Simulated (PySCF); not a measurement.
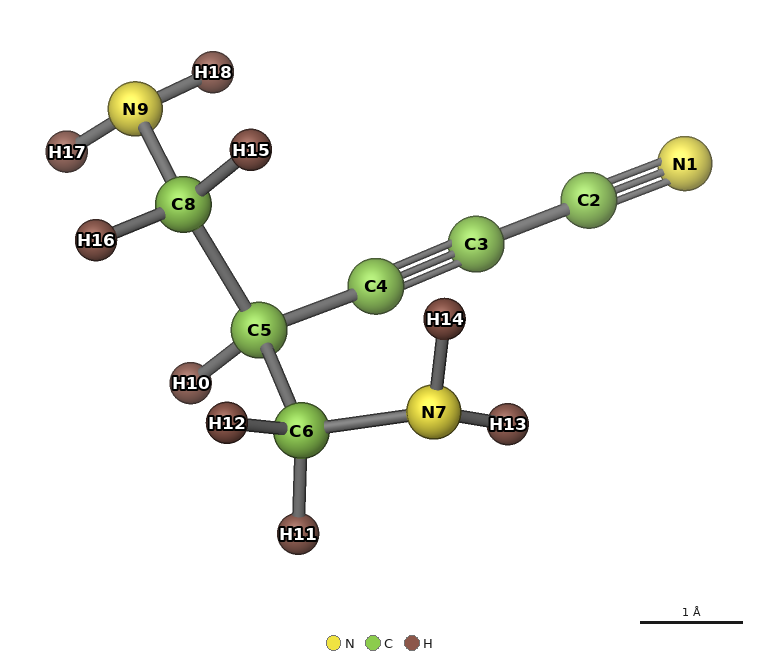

Numbered structure. Geometry: an image of a reaction path computed with GFN2-xTB, not a minimum.

What are the angles N1–C2–C3, C2–C3–C4, C3–C4–C5, C4–C5–C6, C5–C6–N7, C5–C8–H16, C6–N7–H14, N7–C6–H12, C8–C5–H10, C8–N9–H17, C8–N9–H18, N9–C8–H16?

```csv
angle,degrees
N1–C2–C3,179.4
C2–C3–C4,178.1
C3–C4–C5,175.8
C4–C5–C6,110.6
C5–C6–N7,117.0
C5–C8–H16,108.2
C6–N7–H14,112.1
N7–C6–H12,107.7
C8–C5–H10,108.2
C8–N9–H17,111.6
C8–N9–H18,111.0
N9–C8–H16,107.9
```

Time and hardware: the PBE0/pcSseg-1 NMR shielding run behind this (18 atoms in its input) took 38 s (wall time) on one thread of Intel Xeon Platinum 8259CL, with a peak memory of 0.9 GiB. The host was shared with other jobs.
